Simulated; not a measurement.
**MgGeAs2 (II-IV-V2 ordering on wurtzite lattice): Wannier inputs, tried as typed**

Aim: run 2 Wannier inputs for MgGeAs2 (II-IV-V2 ordering on wurtzite lattice) as typed, and read from each log whether it ends well.

Method: plane waves, PAW; the settings change from run to run, as each input shows.

2 further runs of the same task are left out: 2 that didn't finish. Runs told in other sessions of the task aren't counted.

**1. The system as given**

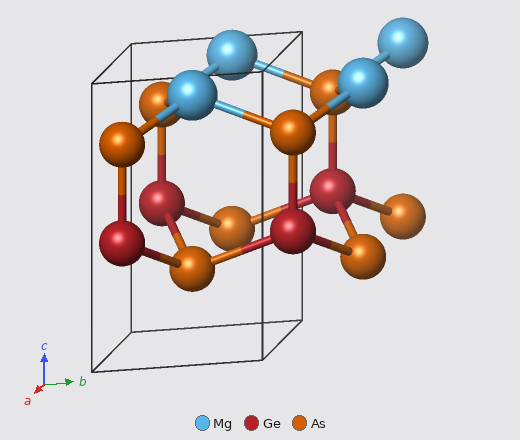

The starting structure, seen slightly off an axis (magnesium blue, germanium red, arsenic orange). 2×2×1 cells are drawn.

Coordinates:

```
Mg Ge As
1.0
     4.12724    0.00000    0.00000
    -2.06362    3.57429    0.00000
     0.00000    0.00000    6.84225
Mg Ge As
1 1 2
Cartesian
  0.0000 2.3829 -0.1445
  2.0636 1.1914 3.5984
  0.0000 2.3829 2.5808
  2.0636 1.1914 5.9392
```

The cell was relaxed beforehand with r2SCAN; those runs aren't shown.

**2. Run 1**

input.yaml reads:

```yaml
crystal:
  lattice:
    - [4.1272364028, 0.0, 0.0]
    - [-2.0636182014, 3.5742915722, 0.0]
    - [0.0, 0.0, 6.8422512163]
  atoms:
    - { symbol: Mg, position: [0.3333333333, 0.6666666667, -0.021121124] }
    - { symbol: Ge, position: [0.6666666667, 0.3333333333, 0.5259127463] }
    - { symbol: As, position: [0.3333333333, 0.6666666667, 0.3771917156] }
    - { symbol: As, position: [0.6666666667, 0.3333333333, 0.8680166619] }
kpoints:
  mp_grid: { grid: [6, 6, 4] }
  band_path:
    path:
      - [[0.0, 0.0, 0.0], [0.5, 5.107362136584e-17, -1.75814415661e-18], [0.3333333333333, 0.3333333333333, -1.460894690199e-18], [0.0, 0.0, 0.0], [1.486556141902e-35, 1.196697967374e-35, 0.5], [0.5, 5.115494463768e-17, 0.5], [0.3333333333333, 0.3333333333333, 0.5], [1.486556141902e-35, 1.196697967374e-35, 0.5]]
      - [[0.5, 5.115494463768e-17, 0.5], [0.5, 5.107362136584e-17, -1.75814415661e-18]]
      - [[0.3333333333333, 0.3333333333333, 0.5], [0.3333333333333, 0.3333333333333, -1.460894690199e-18]]
    npoints: 10
hamiltonian:
  xc: pbe
scf:
  occupations: { method: fermi_dirac, width: 0.02 }
  n_extra_bands: 6
output:
  forces: false
  stress: false
  eigenvalues: true
  wannier:
    kmesh: [5, 5, 5]
    projections:
      - { species: As, l: s, shell: 4 }
      - { species: As, l: p, shell: 4 }
      - { species: Ge, l: s, shell: 4 }
      - { species: Ge, l: p, shell: 4 }
    minimise: true
    write_hr: true
    conv_tol: 1.0e-08
    max_iter: 1000
  write_density: true
  write_potential: true
  elf: true
  volumetric_format: npy
```

Command:

```
dft run input.yaml --threads 4 --pin off --max-ram 3686MiB --backend cpu --events-out ev --progress --plain --runs-dir out
```

The program printed (excerpt; [...] marks lines left out):

```text
Warning: RAYON_NUM_THREADS=4 ignored (pool sized by the plan → 4); use --threads N
scf.n_extra_bands = 6 over 27 filled bands (N_el = 54.0): the run solves 33 bands
[...]
Pseudopotentials: kind: paw
Pseudopotential: Mg, paw, valence charge 10, recommended cutoff 420 eV (normal), Mg.paw
Pseudopotential: Ge, paw, valence charge 14, recommended cutoff 420 eV (normal), Ge.paw
Pseudopotential: As, paw, valence charge 15, recommended cutoff 420 eV (normal), As.paw
Functional definition: PBE
[...]
Crystal: 4 atoms, lattice volume = 100.937 Å³
Basis set: ecut = 420 eV, 1967 PW (Γ)
Bands: 33, of which v1, the nominal top of the filled ones, is band 27 counted from 1 (26 counted from 0)
Symmetry: 6 space group operations
Space group: P3m1 (ITA 156), of the structure as read, at distance tolerance 4.7e-5 Å
k-points: 24 of 144 (time reversal used)
[...]
SCF iter   1: F=—  HF=-15931.694205 eV  |F-HF|=—  |Δ(HF+E_count)|=         —  Δρ=3.27e-3  dr2=7.05e-2  ethr=1.77e-3  ⟨swp⟩=6.2  Hψ=3232  notcnv=0
[...]
SCF iter   7: F=-15931.673545 eV  HF=-15931.673545 eV  |F-HF|=3.11e-10  |Δ(HF+E_count)|=   1.83e-7  Δρ=4.86e-6  dr2=3.70e-8  ethr=1.85e-10  ⟨swp⟩=8.0  Hψ=2807  notcnv=0
[...]
NSCF: frozen V_eff on 93 k-points
NSCF: frozen V_eff on 21 k-points
WARN: eigensolver did not converge (k=0): 1 band(s) unlocked after 20 sweeps at ethr=1.30e-12 eV (storage-precision floor; scheduled 1.00e-12 eV) (lowest unlocked band 32, counted from 0; max residual 4.76e-6 eV among the unlocked bands, 4.76e-6 eV over every band; other slots of this [...]
the Wannier pass solved 21 of the 125 points of its mesh, and has the states at the others by symmetry: states obtained by the crystal's operations at points that were solved too leave a residual of 2.36e-13 eV (read by the count's bands and the next), within 5.56e-6 eV
NSCF: frozen V_eff on 21 k-points
the Wannier pass solved 21 of the 125 points of its mesh, and has the states at the others by symmetry: states obtained by the crystal's operations at points that were solved too leave a residual of 2.34e-13 eV (read by the count's bands and the next), within 5.56e-6 eV
SCF converged after 7 iterations
Free energy (F): -15931.673545 eV
[...]
E sigma→0 (E₀):  -15931.672470 eV
Entropy (-TS):   -0.002149 eV (-0.537 meV/atom)
Fermi energy:    6.773984 eV
[...]
--- Band table (eV; the first three rows and the last of 24) ---
[...]
Wannier search: line search 1 of at most 1000: gauge-dependent spread (as the search counts it) 9.8372020 Å², largest recent change 2.5e0 Å² and fall left 2.1e-2 Å² against conv_tol 1.0e-8 Å², 0 stops escaped
```

Wall time 7.9 s (4 threads of Arm Neoverse V2, shared host); peak memory 0.52 GiB.

The eigensolver's warning concerns residuals under 0.0001 eV, too small to move the results.

wannier.win names the bands that the functions span: 20-22, combinations of 23-33 (counted from 1; 27 are filled by count, though the bands overlap). Combinations are drawn from entangled bands, so such a model needn't follow any one band.

The head of wannier.spreads.toml:

```toml
omega_i_ang2 = 29.94722834817935
omega_d_ang2 = 0.15203848730612682
omega_od_ang2 = 6.245295062777804
omega_total_ang2 = 36.34456189826328
least_projectability = 0.5058830747967566
b_vectors_match_mmn = true
n_iter = 47
converged = true
rejected_fitted_steps = 0
```

The functions (centres in Å, on-site energies from the highest level of the last filled band):

| n | x | y | z | spread (Å²) | on-site (eV) | nearest atoms | distance (Å) |
| --- | --- | --- | --- | --- | --- | --- | --- |
| 1 | 0.000 | 2.383 | 3.034 | 2.661 | -4.141 | As3 | 0.45 |
| 2 | 2.064 | 1.191 | 6.610 | 5.304 | -0.187 | As4 | 0.67 |
| 3 | 0.526 | 2.687 | 2.280 | 2.543 | -2.780 | As3 | 0.68 |
| 4 | -0.526 | 2.687 | 2.280 | 2.543 | -2.780 | As3 | 0.68 |
| 5 | 0.000 | 1.775 | 2.280 | 2.543 | -2.780 | As3 | 0.68 |
| 6 | 1.497 | 1.518 | 5.985 | 1.947 | -3.966 | As4 | 0.66 |
| 7 | 2.630 | 1.518 | 5.985 | 1.947 | -3.966 | As4 | 0.66 |
| 8 | 2.064 | 0.537 | 5.985 | 1.947 | -3.966 | As4 | 0.66 |
| 9 | 2.064 | 1.191 | 3.025 | 4.427 | -1.963 | Ge2 | 0.57 |
| 10 | 1.514 | 0.874 | 3.868 | 3.495 | -1.644 | Ge2 | 0.69 |
| 11 | 2.613 | 0.874 | 3.868 | 3.495 | -1.644 | Ge2 | 0.69 |
| 12 | 2.064 | 1.826 | 3.868 | 3.495 | -1.644 | Ge2 | 0.69 |

Along the path each interpolated band stays within 0.02, 0.02, 0.03, 0.08, 0.07, 0.10, 0.06, 0.05, 0.17, 0.51, 0.40, 0.81 eV of the nearest computed level, from the lowest band up.

**3. Run 2**

input.yaml: that of step 2 with these lines changed.

```diff
@@ -28,3 +28,3 @@
   wannier:
-    kmesh: [5, 5, 5]
+    kmesh: [6, 6, 4]
     projections:
@@ -36,7 +36,3 @@
     write_hr: true
-    conv_tol: 1.0e-08
+    conv_tol: 0.001
     max_iter: 1000
-  write_density: true
-  write_potential: true
-  elf: true
-  volumetric_format: npy
```

Command:

```
dft run input.yaml --threads 4 --pin off --max-ram 3686MiB --backend cpu --events-out ev --progress --plain --runs-dir out
```

The program printed (excerpt; [...] marks lines left out):

```text
Warning: RAYON_NUM_THREADS=4 ignored (pool sized by the plan → 4); use --threads N
scf.n_extra_bands = 6 over 27 filled bands (N_el = 54.0): the run solves 33 bands
[...]
[... 5 set-up lines as earlier in the session ...]
[...]
Crystal: 4 atoms, lattice volume = 100.937 Å³
Basis set: ecut = 420 eV, 1967 PW (Γ)
Bands: 33, of which v1, the nominal top of the filled ones, is band 27 counted from 1 (26 counted from 0)
[... 2 set-up lines as earlier in the session ...]
k-points: 24 of 144 (time reversal used)
[...]
SCF iter   1: F=—  HF=-15931.694205 eV  |F-HF|=—  |Δ(HF+E_count)|=         —  Δρ=3.27e-3  dr2=7.05e-2  ethr=1.77e-3  ⟨swp⟩=6.2  Hψ=3232  notcnv=0
[...]
SCF iter   7: F=-15931.673545 eV  HF=-15931.673545 eV  |F-HF|=3.11e-10  |Δ(HF+E_count)|=   1.83e-7  Δρ=4.86e-6  dr2=3.70e-8  ethr=1.85e-10  ⟨swp⟩=8.0  Hψ=2807  notcnv=0
[...]
WARN: eigensolver did not converge (k=0): 1 band(s) unlocked after 20 sweeps at ethr=1.30e-12 eV (storage-precision floor; scheduled 1.00e-12 eV) (lowest unlocked band 32, counted from 0; max residual 4.76e-6 eV among the unlocked bands, 4.76e-6 eV over every band; other slots of this [...]
the Wannier pass solved 26 of the 144 points of its mesh, and has the states at the others by symmetry: states obtained by the crystal's operations at points that were solved too leave a residual of 1.85e-13 eV (read by the count's bands and the next), within 5.56e-6 eV
NSCF: frozen V_eff on 26 k-points
the Wannier pass solved 26 of the 144 points of its mesh, and has the states at the others by symmetry: states obtained by the crystal's operations at points that were solved too leave a residual of 2.84e-13 eV (read by the count's bands and the next), within 5.56e-6 eV
SCF converged after 7 iterations
Free energy (F): -15931.673545 eV
[...]
E sigma→0 (E₀):  -15931.672470 eV
Entropy (-TS):   -0.002149 eV (-0.537 meV/atom)
Fermi energy:    6.773984 eV
[...]
--- Band table (eV; the first three rows and the last of 24) ---
[...]
Wannier search: line search 1 of at most 1000: gauge-dependent spread (as the search counts it) 9.9645782 Å², largest recent change 2.4e0 Å² and fall left 2.0e-2 Å² against conv_tol 1.0e-3 Å², 0 stops escaped
WARN: <dir> 264 periodic images of 264 elements of H(R) lie 4.88e-4 to 1.95e-3 Å beyond their element's nearest image, near the 9.77e-4 Å window within which an element is shared among its images; whether they share it moves the interpolated H(k) by 3.6e-2 eV (Frobenius norm, root mean [...]
```

It took 8.4 s on 4 threads of Arm Neoverse V2, shared host; peak memory 0.53 GiB.

The eigensolver's warning concerns residuals under 0.0001 eV, too small to move the results.

wannier.win names the bands that the functions span: 20-22, combinations of 23-33 (counted from 1; 27 are filled by count, though the bands overlap). Combinations are drawn from entangled bands, so such a model needn't follow any one band.

The head of wannier.spreads.toml:

```toml
omega_i_ang2 = 30.314578193715704
omega_d_ang2 = 0.15567555362166194
omega_od_ang2 = 6.320086934560934
omega_total_ang2 = 36.7903406818983
least_projectability = 0.46779848002670354
b_vectors_match_mmn = true
n_iter = 32
converged = true
rejected_fitted_steps = 0
```

The functions (centres in Å, on-site energies from the highest level of the last filled band):

| n | x | y | z | spread (Å²) | on-site (eV) | nearest atoms | distance (Å) |
| --- | --- | --- | --- | --- | --- | --- | --- |
| 1 | -0.518 | 2.682 | 2.281 | 2.578 | -2.805 | As3 | 0.67 |
| 2 | 2.063 | 1.191 | 6.513 | 5.546 | 0.042 | As4 | 0.57 |
| 3 | 0.000 | 2.383 | 3.026 | 2.681 | -4.071 | As3 | 0.45 |
| 4 | 0.518 | 2.682 | 2.281 | 2.578 | -2.805 | As3 | 0.67 |
| 5 | 0.000 | 1.785 | 2.281 | 2.578 | -2.805 | As3 | 0.67 |
| 6 | 1.485 | 1.525 | 6.011 | 1.882 | -4.084 | As4 | 0.67 |
| 7 | 2.642 | 1.525 | 6.012 | 1.882 | -4.083 | As4 | 0.67 |
| 8 | 2.064 | 0.524 | 6.012 | 1.882 | -4.084 | As4 | 0.67 |
| 9 | 2.063 | 1.191 | 3.004 | 4.686 | -1.756 | Ge2 | 0.59 |
| 10 | 2.609 | 0.876 | 3.855 | 3.499 | -1.680 | Ge2 | 0.68 |
| 11 | 1.518 | 0.876 | 3.855 | 3.500 | -1.679 | Ge2 | 0.68 |
| 12 | 2.064 | 1.822 | 3.855 | 3.499 | -1.680 | Ge2 | 0.68 |

Along the path each interpolated band stays within 0.02, 0.01, 0.02, 0.06, 0.02, 0.03, 0.03, 0.03, 0.06, 0.23, 0.28, 0.93 eV of the nearest computed level, from the lowest band up.

**4. How the runs ended**

```tsv
run	settings	ended	result	time
1	PBE, 12 functions, 5×5×5	converged	spread 36.34 Å²	7.9 s
2	PBE, 12 functions, 6×6×4	converged	spread 36.79 Å²	8.4 s
```

2 converged. Over the sound inputs the mean spread of a function spans 3.03 to 3.07 Å². These numbers test the settings; they aren't properties of the solid.
